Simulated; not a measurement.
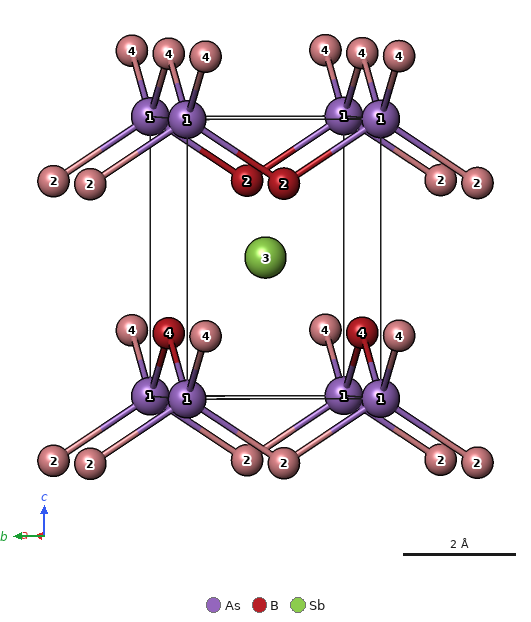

*The structure as given in the input (ball-and-stick view of the cell of the calculation, seen at an oblique angle; neighbours outside the cell are drawn fainter; atoms are numbered from 1 in the order of the input). An atom can appear more than once, as a periodic image.*

**Single-point calculation, with input and output: SbB2As**

- system: SbB2As (P-4m2, 4 atoms in the cell)
- method: DFT, HSE06, plane waves, PAW, no spin polarisation (unnamed code)

The structure was built on a prototype by a generator; it need not be a known phase. The geometry comes from this level: r2SCAN. Figures and captions count atoms from 1; the log counts them from 0 in places.

Log
```
Warning: output.stress: scf.convergence.dr2_threshold = 1e-7 eV (the SCF's general default) is looser than the 4e-10 eV advised for a printed stress (1e-10 eV for each atom of the cell: 4). What an SCF threshold leaves in a stress goes as its square root, and in the free energy as the threshold itself, and one threshold admits the most on a small cell: of the crystals measured, under no hybrid functional and no lock of the moments, on runs that ended without the residual-converged pass, on stresses that held no estimate of that error, the worst erred by over 100 MPa in a component at 1e-7 eV an atom and by under 5 at 1e-10. Set scf.convergence.dr2_threshold to 4e-10 eV or tighter. The threshold is an SCF's pass mark: one that does not reach it within its budget of iterations ends unconverged, or closes short of it on a stop that the run arms, and scf.convergence.dr2_threshold's page says what that costs each kind of run
Warning: output.stress: scf.exx.energy_threshold = 1e-6 eV is looser than the 4e-8 eV advised for a stress under a hybrid functional (1e-8 eV for each atom of the cell: 4). Every SCF of the exchange loop can meet its threshold on dr2 while the loop round them stops early: no threshold on dr2 bounds what that leaves in the stress. Set scf.exx.energy_threshold to 4e-8 eV or tighter. The threshold is the loop's pass mark: a loop that does not reach it within its budget of cycles ends unconverged, and scf.exx.energy_threshold's page has the law
scf.n_extra_bands = 5 over 18 filled bands (N_el = 36.0): the run solves 23 bands
Engine: dft, aarch64-unknown-linux-gnu
Pseudopotentials: kind: paw
Pseudopotential: As, paw, valence charge 15, recommended cutoff 420 eV (normal), As.paw
Pseudopotential: B, paw, valence charge 3, recommended cutoff 420 eV (normal), B.paw
Pseudopotential: Sb, paw, valence charge 15, recommended cutoff 420 eV (normal), Sb.paw
Functional definition: HSE06
  parameter a = 0.25
  parameter omega = 0.11/bohr
  exchange = pbe_x - a*pbe_x_sr(omega) + a*exact_x_sr(omega)
  correlation = pbe_c
davidson cushion auto → on  (no smearing: the cushion is to keep the highest requested band from converging to the state above it; pin scf.eigensolver.cushion to override)
Crystal: 4 atoms, lattice volume = 63.339 Å³
Basis set: ecut = 420 eV, 1245 PW (Γ), exchange–correlation on 48×48×72 points (8 copies of the dense FFT grid, shifted against one another)
Bands: 23, of which v1, the nominal top of the filled ones, is band 18 counted from 1 (17 counted from 0)
Symmetry: 8 space group operations
Space group: P-4m2 (ITA 115), of the structure as read, at distance tolerance 4.0e-5 Å
k-points: 18 of 64 (time reversal used)
Non-local potential: As, projectors of the file, l = 0: 2, l = 1: 2, l = 2: 3, l = 3: 1
Non-local potential: B, projectors of the file, l = 0: 2, l = 1: 2, l = 2: 1
Non-local potential: Sb, projectors of the file, l = 0: 2, l = 1: 2, l = 2: 2, l = 3: 2
PAW form: soft (Blöchl's): semilocal exchange-correlation on the pseudo side does not see the compensation charge
PAW frozen core: As, regenerated for the run's functional, and the local potential with it (the file was generated under x = pbe(κ = 0.804, μ = 0.2195149727645171), c = pbe(β = 0.06672455060314922))
PAW frozen core: B, regenerated for the run's functional, and the local potential with it (the file was generated under x = pbe(κ = 0.804, μ = 0.2195149727645171), c = pbe(β = 0.06672455060314922))
PAW frozen core: Sb, regenerated for the run's functional, and the local potential with it (the file was generated under x = pbe(κ = 0.804, μ = 0.2195149727645171), c = pbe(β = 0.06672455060314922))
PAW one-centre angular grid: As, 590 points (default); XC on 64 Gauss nodes
PAW one-centre angular grid: B, 110 points (default); XC on 64 Gauss nodes
PAW one-centre angular grid: Sb, 590 points (default); XC on 64 Gauss nodes
Initial density: superposition of atomic densities (neutral atoms: chi_scale 0, normalization atom), corrected by the library's trained network
Initial wavefunctions: pseudopotential atomic-orbital guess
Functional: x = pbe(κ = 0.804, μ = 0.2195149727645171), c = pbe(β = 0.06672455060314922), warm-up for x = pbe(κ = 0.804, μ = 0.2195149727645171) + 0.25 (exact − pbe) at short range (hse, ω = 0.20786987370883472 Å⁻¹), c = pbe(β = 0.06672455060314922); HSE06 as pw.x's `hse` composes it (authors' and Libxc's form: `xc: wpbeh`)
SCF iter   1: F=—  HF=-11651.409665 eV  |F-HF|=—  |Δ(HF+E_count)|=         —  Δρ=2.17e-3  dr2=2.68e-3  ethr=1.77e-3  ⟨swp⟩=6.7  Hψ=1774  notcnv=0
preconditioner: auto → none  [insulator: Δε(μ)=0.844 eV  Ē_g=10.122 eV  n_scr=14 (ndim 8)  ℏωp=18.7 eV  f_vac=0.002]
SCF iter   2: F=—  HF=-11651.409788 eV  |F-HF|=—  |Δ(HF+E_count)|=   1.23e-4  Δρ=9.89e-4  dr2=4.54e-4  ethr=7.45e-6  ⟨swp⟩=4.8  Hψ=1388  notcnv=0  defer=3
SCF iter   3: F=—  HF=-11651.409834 eV  |F-HF|=—  |Δ(HF+E_count)|=   4.59e-5  Δρ=4.26e-4  dr2=9.09e-5  ethr=1.26e-6  ⟨swp⟩=3.3  Hψ=1078  notcnv=0  defer=1
iter 4 solved again at ethr=5.29e-9 eV; its pass at ethr=2.53e-7 eV (dr2=1.90e-6 eV) is discarded
SCF iter   4: F=-11651.409856 eV  HF=-11651.409855 eV  |F-HF|=7.79e-7  |Δ(HF+E_count)|=   2.14e-5  Δρ=6.36e-5  dr2=1.94e-6  ethr=5.29e-9  ⟨swp⟩=4.1  Hψ=2295  notcnv=0  defer=1
SCF 1 stopped early in 4 iterations: F = -11651.409856 eV  dr2 = 1.94e-6
  greatest PAW one-centre occupation: 0.999 electrons in one spin orbital (limit 2), on the As atom at site 0 (counted from 0), in its partial waves of l = 2
Initial density: handed on by an earlier stage of this run
Initial wavefunctions: those handed on with the density
Functional: x = pbe(κ = 0.804, μ = 0.2195149727645171) + 0.25 (exact − pbe) at short range (hse, ω = 0.20786987370883472 Å⁻¹), c = pbe(β = 0.06672455060314922); HSE06 as pw.x's `hse` composes it (authors' and Libxc's form: `xc: wpbeh`)
Exchange kernel: α = 0.2500, screened, ω = 0.2079 Å⁻¹, Wigner–Seitz truncation, v(0) = 1027.9440 eV·Å³, q-mesh 4×4×4, nearest image of the exchange supercell L = 14.19 Å, pair-density grid 18×18×24, without the augmentation charges, whose exchange is taken in its separable form by FFT convolution over the k-point mesh (sized by the pseudopotential files, 24×24×36 at the most), smooth part of the exact exchange by density-matrix convolution
Frozen-core exchange: fock
SCF iter   1: F=—  HF=-11657.268773 eV  |F-HF|=—  |Δ(HF+E_count)|=         —  Δρ=5.86e-3  dr2=1.30e-2  ethr=5.40e-8  ⟨swp⟩=9.5  Hψ=2645  notcnv=0
preconditioner: auto → none  [insulator: Δε(μ)=1.392 eV  Ē_g=11.576 eV  n_scr=14 (ndim 8)  ℏωp=18.7 eV  f_vac=0.002]
SCF iter   2: F=—  HF=-11657.259349 eV  |F-HF|=—  |Δ(HF+E_count)|=   9.42e-3  Δρ=2.52e-3  dr2=3.20e-3  ethr=5.40e-8  ⟨swp⟩=5.3  Hψ=1870  notcnv=0
SCF iter   3: F=—  HF=-11657.258770 eV  |F-HF|=—  |Δ(HF+E_count)|=   5.79e-4  Δρ=1.06e-3  dr2=8.05e-4  ethr=5.40e-8  ⟨swp⟩=4.6  Hψ=1576  notcnv=0
SCF iter   4: F=—  HF=-11657.266359 eV  |F-HF|=—  |Δ(HF+E_count)|=   7.59e-3  Δρ=6.58e-4  dr2=1.19e-4  ethr=5.40e-8  ⟨swp⟩=5.3  Hψ=1846  notcnv=0  defer=1
SCF iter   5: F=—  HF=-11657.266301 eV  |F-HF|=—  |Δ(HF+E_count)|=   5.73e-5  Δρ=5.39e-5  dr2=1.10e-5  ethr=5.40e-8  ⟨swp⟩=3.3  Hψ=1337  notcnv=0
SCF iter   6: F=-11657.266405 eV  HF=-11657.266407 eV  |F-HF|=2.00e-6  |Δ(HF+E_count)|=   1.05e-4  Δρ=8.03e-5  dr2=3.21e-6  ethr=3.22e-9  ⟨swp⟩=5.2  Hψ=1710  notcnv=0
SCF 2 stopped early in 6 iterations: F = -11657.266405 eV  dr2 = 3.21e-6
  Residual-converged pass: ⟨swp⟩=2.5  Hψ=845  notcnv=0  max |occ|·‖R‖ = 6.7e-6 eV (tolerance 6.7e-6 eV)  dr2=3.21e-6  dr2_onsite=3.39e-7  max |Δocc| = 0.0e0
hybrid outer 1: dexx = +8.909e-3 eV, tail = 7.06e-5 eV
Exchange kernel: α = 0.2500, screened, ω = 0.2079 Å⁻¹, Wigner–Seitz truncation, v(0) = 1027.9440 eV·Å³, q-mesh 4×4×4, nearest image of the exchange supercell L = 14.19 Å, pair-density grid 18×18×24, without the augmentation charges, whose exchange is taken in its separable form by FFT convolution over the k-point mesh (sized by the pseudopotential files, 24×24×36 at the most), smooth part of the exact exchange by density-matrix convolution
Frozen-core exchange: fock
SCF iter   1: F=—  HF=-11657.266574 eV  |F-HF|=—  |Δ(HF+E_count)|=         —  Δρ=4.33e-5  dr2=9.44e-7  ethr=9.81e-7  ⟨swp⟩=2.9  Hψ=950  notcnv=0
preconditioner: auto → none  [insulator: Δε(μ)=1.440 eV  Ē_g=11.587 eV  n_scr=14 (ndim 8)  ℏωp=18.7 eV  f_vac=0.002]
SCF iter   2: F=—  HF=-11657.266574 eV  |F-HF|=—  |Δ(HF+E_count)|=   2.74e-7  Δρ=1.84e-5  dr2=1.78e-7  ethr=2.41e-9  ⟨swp⟩=4.1  Hψ=1534  notcnv=0
SCF iter   3: F=—  HF=-11657.266574 eV  |F-HF|=—  |Δ(HF+E_count)|=   3.34e-8  Δρ=6.46e-6  dr2=7.23e-8  ethr=2.81e-10  ⟨swp⟩=3.0  Hψ=1045  notcnv=0
SCF iter   4: F=—  HF=-11657.266575 eV  |F-HF|=—  |Δ(HF+E_count)|=   4.15e-7  Δρ=7.68e-6  dr2=4.99e-8  ethr=3.01e-11  ⟨swp⟩=5.2  Hψ=1644  notcnv=0  defer=1
SCF iter   5: F=—  HF=-11657.266575 eV  |F-HF|=—  |Δ(HF+E_count)|=   1.64e-8  Δρ=9.12e-7  dr2=2.54e-9  ethr=3.01e-11  ⟨swp⟩=4.0  Hψ=1229  notcnv=0
SCF iter   6: F=-11657.266575 eV  HF=-11657.266575 eV  |F-HF|=1.35e-9  |Δ(HF+E_count)|=   8.06e-9  Δρ=1.46e-6  dr2=1.88e-9  ethr=3.50e-12  ⟨swp⟩=5.4  Hψ=1437  notcnv=0  defer=3
SCF 3 converged in 6 iterations: F = -11657.266575 eV  dr2 = 1.88e-9
  Residual-converged pass: ⟨swp⟩=2.6  Hψ=840  notcnv=0  max |occ|·‖R‖ = 6.3e-7 eV (tolerance 6.3e-7 eV)  dr2=1.88e-9  dr2_onsite=9.27e-11  max |Δocc| = 0.0e0
```

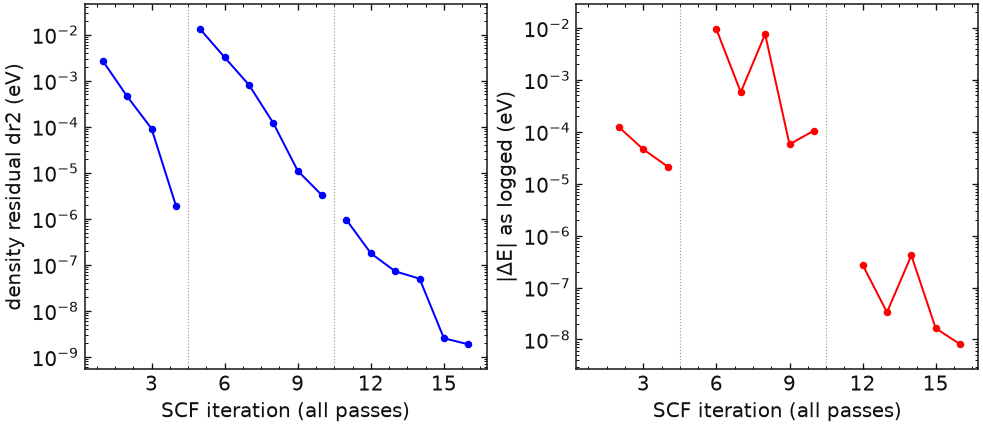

*Convergence of the self-consistent field: density residual dr2 and size of the energy change against the SCF iteration. The run starts with a semilocal functional; after that each stretch between dotted lines is one SCF of the hybrid functional between two exact rebuilds of the exchange operator by the outer loop. Early passes are stopped at a loose threshold.*

The passes take 4, 6 and 6 iterations.

```
hybrid outer 2: dexx = +4.810e-7 eV, tail = 1.83e-8 eV, Δε = 1.30e-3 eV (about 4.34e-5 eV left of the loop's levels), ΔF = 8.09e-5 eV/Å (tail 1.62e-4)
NSCF: frozen V_eff on 7 k-points
hybrid SCF converged: 2 outer / 12 inner (+4 warm-up), last move |dexx| = 4.81e-7 eV, tail = 1.83e-8 eV
Stability not checked: this state was not tested for a lower state beside it, because the functional holds exact exchange (a hybrid, or Hartree-Fock), whose exchange loop this test does not read (fock_operator; see scf.lower_state_search)
Free energy (F): -11657.266575 eV
Frozen-core exchange: fock
Harris-Foulkes:  -11657.266575 eV  (|F-HF|=1.35e-9)
Internal energy: -11657.266575 eV  (E = F + TS)
E sigma→0 (E₀):  -11657.266575 eV
Fermi energy:    10.546040 eV
--- Per-component energies (eV) ---
  E_band       = -441.435624
  E_kinetic    = 404.907787
  E_local      = -3321.787864  (includes V_loc(G=0)·N_el)
  E_nonlocal   = -282.746032
  E_hartree    = 1683.812769
  E_xc         = -227.056035
  E_vxc        = -202.412234  (∫ρ·V_xc dr)
  E_exx        = -112.579184  (= α·E_x^exact, valence–valence)
  E_paw        = -6519.280816  (= ΣΔE_a)
  E_vpaw       = -181.863683  (= ΣTr[D̂ρ^β])
  E_aug_tail   = 0.000002  (compensation charges beyond the density's cutoff)
  E_ewald      = -3281.777155
  E_core_change = -0.760046  (= ΣΔE_core)
  E_smearing   = -0.000000  (= −TS)
  E_closure    = 0.000000  (closes the sum)
  Σ components = -11657.266575   (vs F -11657.266575, Δ=0.00e0)
--- Forces (eV/Å), atoms counted from 1 ---
  atom   1  As     0.00000000     0.00000000     0.00000000
  atom   2  B     -0.00000000     0.00000000     0.00068516
  atom   3  Sb     0.00000000     0.00000000     0.00000000
  atom   4  B     -0.00000000     0.00000000    -0.00068516
  max |Σ_I F_I| component: 6.77e-17 eV/Å
--- Stress (GPa, compression-positive) ---
       -0.863595       0.000000      -0.000000
        0.000000      -0.863595       0.000000
       -0.000000       0.000000      -1.977250
  P = ⅓ Tr σ = -1.2348 GPa (-12.348 kbar)
--- Band table (eV; the first three rows and the last of 18) ---
  k-point 0: bands = ["-29.1842", "-29.1842", "-29.1759", "-29.1758", "-29.1508", "-20.8791", "-20.8152", "-20.8152", "-20.7839", "-20.7808", "-5.5782", "-0.8704", "1.2254", "6.1193", "6.1193", "10.4379", "10.5460", "10.5460", "12.0269", "12.3351", "14.3217", "14.3217", "14.3937"]
  k-point 1: bands = ["-29.1842", "-29.1842", "-29.1759", "-29.1758", "-29.1508", "-20.8791", "-20.8153", "-20.8153", "-20.7834", "-20.7809", "-5.2585", "-2.3360", "3.1746", "6.4500", "6.4500", "8.8956", "9.4361", "9.4361", "11.9854", "12.9151", "13.9948", "15.8043", "15.8043"]
  k-point 2: bands = ["-29.1842", "-29.1842", "-29.1758", "-29.1758", "-29.1508", "-20.8791", "-20.8154", "-20.8154", "-20.7830", "-20.7809", "-4.6490", "-3.5546", "5.8600", "6.3267", "7.0440", "7.0440", "8.3195", "8.3195", "12.3754", "12.4998", "14.9481", "15.6696", "18.0285"]
  k-point 17: bands = ["-29.1853", "-29.1853", "-29.1724", "-29.1651", "-29.1540", "-20.8311", "-20.8311", "-20.8091", "-20.7949", "-20.7575", "-1.8841", "0.4653", "1.6369", "1.6369", "4.8584", "4.8584", "5.0645", "5.3296", "15.8735", "15.8735", "16.5639", "17.0198", "17.1917"]
```

File bands.tsv
```
# k_distance	band_0	band_1	band_2	band_3	band_4	band_5	band_6	band_7	band_8	band_9	band_10	band_11	band_12	band_13	band_14	band_15	band_16	band_17	band_18	band_19	band_20	band_21	band_22
# fermi_ev = 10.546040
# lock_threshold_ev = 1e-6
# [0, 0, 0] at k_distance = 0.000000
# [0, 0.5, 0] at k_distance = 0.885689
# [0.5, 0.5, 0] at k_distance = 1.771379
# [0, 0, 0.5] at k_distance = 3.170781
# [0, 0.5, 0.5] at k_distance = 4.056470
# [0.5, 0.5, 0.5] at k_distance = 4.942160
# [0, 0, 0.1875] at k_distance = 6.254034
# levels_relative_to = fermi_ev
# free_energy_ev = -11657.266575
# largest_residual_norms_ev = 1.686e-4 1.687e-4 1.911e-4 2.160e-4 1.950e-4 5.299e-4 5.300e-4 4.156e-4 9.033e-5 4.138e-4 2.052e-4 2.789e-4 3.540e-4 9.347e-4 9.653e-4 5.948e-4 6.061e-4 7.185e-4 9.164e-4 9.166e-4 8.163e-4 1.211e-3 9.192e-4
0.000000	-39.730208	-39.730208	-39.721941	-39.721866	-39.696803	-31.425097	-31.361224	-31.361224	-31.329896	-31.326889	-16.124217	-11.416461	-9.320647	-4.426722	-4.426722	-0.108132	0.000000	0.000000	1.480906	1.789085	3.775652	3.775652	3.847647
0.885689	-39.731533	-39.730054	-39.721951	-39.714804	-39.698296	-31.390608	-31.378848	-31.359714	-31.339887	-31.309810	-14.063494	-12.767858	-7.272955	-6.880476	-5.310226	-5.297389	-2.809959	-1.463838	3.119223	4.522754	6.255934	6.477455	6.730368
1.771379	-39.731396	-39.731396	-39.718540	-39.711210	-39.700019	-31.376769	-31.376769	-31.355237	-31.341026	-31.304344	-12.522788	-10.347699	-9.331323	-9.331323	-4.685537	-4.302816	-4.302816	-3.862412	1.513104	1.513104	1.927085	2.000244	11.152266
3.170781	-39.730218	-39.730218	-39.721869	-39.721867	-39.696831	-31.425124	-31.361467	-31.361467	-31.329063	-31.326949	-15.195022	-14.100666	-4.686037	-4.219305	-3.502052	-3.502052	-2.226574	-2.226574	1.829387	1.953751	4.402029	5.123532	7.482507
4.056470	-39.731555	-39.730061	-39.721897	-39.714785	-39.698303	-31.390558	-31.379341	-31.359874	-31.339855	-31.309042	-13.778341	-12.247717	-9.355716	-9.231377	-2.730446	-2.091567	-1.861351	-1.261355	2.145341	3.428407	4.744360	5.188193	5.328756
4.942160	-39.731380	-39.731380	-39.718452	-39.711179	-39.699997	-31.377116	-31.377116	-31.355126	-31.340946	-31.303557	-12.430187	-10.080770	-8.909188	-8.909188	-5.687637	-5.687637	-5.481526	-5.216437	5.327459	5.327459	6.017882	6.473798	6.645706
6.254034	-39.730202	-39.730202	-39.721916	-39.721864	-39.696805	-31.425103	-31.361287	-31.361287	-31.329633	-31.326898	-15.942024	-12.424357	-8.040360	-4.237370	-4.237370	-1.063033	-0.716658	-0.716658	1.415678	2.219809	3.526190	4.701550	4.701550
```

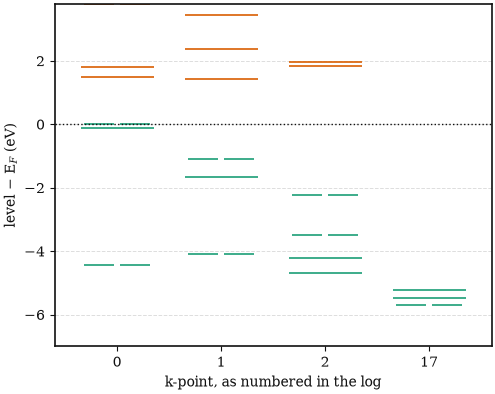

*Kohn–Sham levels near the Fermi level (dotted) at the few k-points that the log prints; levels within 0.02 eV of each other stand side by side.*

Among these points the highest filled and lowest empty levels are 1.44 eV apart, which is the gap on the mesh.

The run was set up as follows.

Input
```yaml
crystal:
  lattice:
    - [3.5470589528, 0.0, 0.0]
    - [0.0, 3.5470589528, 0.0]
    - [0.0, 0.0, 5.0342303772]
  atoms:
    - { symbol: As, position: [0.0, 0.0, 0.0] }
    - { symbol: B, position: [0.0, 0.5, 0.7698922565] }
    - { symbol: Sb, position: [0.5, 0.5, 0.5] }
    - { symbol: B, position: [0.5, 0.0, 0.2301077435] }
kpoints:
  mp_grid: { grid: [4, 4, 4] }
  band_path:
    path:
      - [0.0, 0.0, 0.0]
      - [0.0, 0.5, 0.0]
      - [0.5, 0.5, 0.0]
      - [0.0, 0.0, 0.5]
      - [0.0, 0.5, 0.5]
      - [0.5, 0.5, 0.5]
      - [0.0, 0.0, 0.1875]
    npoints: 1
hamiltonian:
  xc: hse06
scf:
  occupations: { method: fixed }
  n_extra_bands: 5
output:
  forces: true
  stress: true
  eigenvalues: true
```

Launch command:
```bash
dft run input.yaml --threads 4 --pin off --max-ram 3686MiB --backend cpu --events-out ev --progress --plain --runs-dir out
```

Results in brief

| quantity | value |
| --- | --- |
| outcome | converged |
| space group (tolerance 0.01 Å) | P-4m2 (115) |
| electrons treated | 36 |
| free energy | −11657.2666 eV |
| Fermi energy | 10.546 eV |
| gap on the k-point mesh | 1.44 eV |
| pressure | −1.23 GPa |
| largest force (length of the vector) | 0.001 eV/Å |
| hardware | 4 threads of Arm Neoverse V1, 24 GiB of memory available, shared host |
| wall time | 32 s (CPU time 1.9 min) |
| peak memory | 1.3 GiB |

Remarks

Warnings of the run: the exchange loop's threshold is looser than advised for the stress; the SCF threshold is looser than advised for the printed stress.
